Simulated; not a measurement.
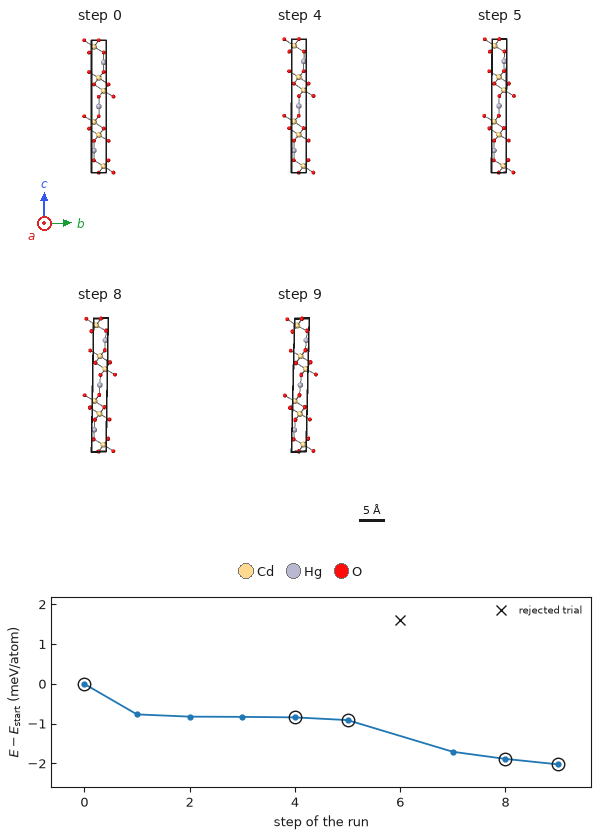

Frames of a relaxation of solid Cd2HgO3 (a generated structure, set up in C2/m), marked on the history of the run. Style: ball-and-stick. Shown: the larger cell on standard axes (3 times the calculation's cell), along the a axis.

The calculation used DFT PBE, scalar-relativistic, plane waves, PAW. (plane-wave cutoff 420 eV; k-point mesh 12 × 12 × 4; occupations gaussian; smearing width 0.1 eV; no spin polarisation; cell relaxed at fixed volume; force threshold 0.01 eV/Å; at most 30 steps)

What happens along the run?

Answer. The run was cut off at its time limit before the relaxation converged, so the last structure is only a point on the way. The energy falls by 2.0 meV per atom in 8 accepted moves (9 points after the start). Largest force component: 0.15 eV/Å at the start, 0.31 eV/Å at the end. The pressure goes from 6.87 to 4.83 GPa. The line search rejected the trial step at point 6 of the run. The largest moves relative to the cell, 0.25 Å, are those of O atoms. By element the largest moves are O 0.25 Å, Cd 0.14 Å. Hg stays in place. The drawn cell changes at constant volume: a = b unchanged at 3.401 Å, c 26.648 → 26.844 Å (+0.7 %), α 89.7° → 85.0°, β 90.3° → 95.0°, γ 120.0° → 120.3°. Near-neighbour distances that change, for instance: Hg–O 1.965 → 1.998 Å, Cd–O 2.365 → 2.379 Å. Bond angles that change, for instance: Cd–O–Hg 121.2° → 134.2°, Cd–O–Hg 120.1° → 113.2°. The space group stays C2/m (No. 12). The run took 2.3 min on 4 threads of Intel(R) Xeon(R) Platinum 8375C CPU @ 2.90GHz (Ice Lake) (shared host), peak memory 0.83 GiB. From step 0 to 4: energy −0.8 meV per atom. From step 4 to 5: O atoms move most (0.04 Å), energy −0.1 meV per atom. From step 5 to 8: O atoms move most (0.12 Å), energy −1.0 meV per atom. From step 8 to 9: O atoms move most (0.08 Å), energy −0.1 meV per atom.

```json
{"step": "0", "E − E(0), meV/atom": "0.00", "largest force component, eV/Å": "0.1540", "pressure, GPa": "6.87", "note": ""}
{"step": "1", "E − E(0), meV/atom": "-0.77", "largest force component, eV/Å": "0.0600", "pressure, GPa": "6.28", "note": ""}
{"step": "2", "E − E(0), meV/atom": "-0.82", "largest force component, eV/Å": "0.0166", "pressure, GPa": "6.31", "note": ""}
{"step": "3", "E − E(0), meV/atom": "-0.83", "largest force component, eV/Å": "0.0046", "pressure, GPa": "6.31", "note": ""}
{"step": "4", "E − E(0), meV/atom": "-0.84", "largest force component, eV/Å": "0.0133", "pressure, GPa": "6.30", "note": ""}
{"step": "5", "E − E(0), meV/atom": "-0.91", "largest force component, eV/Å": "0.0882", "pressure, GPa": "6.20", "note": ""}
{"step": "6", "E − E(0), meV/atom": "1.61", "largest force component, eV/Å": "0.6794", "pressure, GPa": "4.73", "note": "rejected"}
{"step": "7", "E − E(0), meV/atom": "-1.71", "largest force component, eV/Å": "0.0879", "pressure, GPa": "5.80", "note": ""}
{"step": "8", "E − E(0), meV/atom": "-1.88", "largest force component, eV/Å": "0.1450", "pressure, GPa": "5.59", "note": ""}
{"step": "9", "E − E(0), meV/atom": "-2.02", "largest force component, eV/Å": "0.3057", "pressure, GPa": "4.83", "note": ""}
```
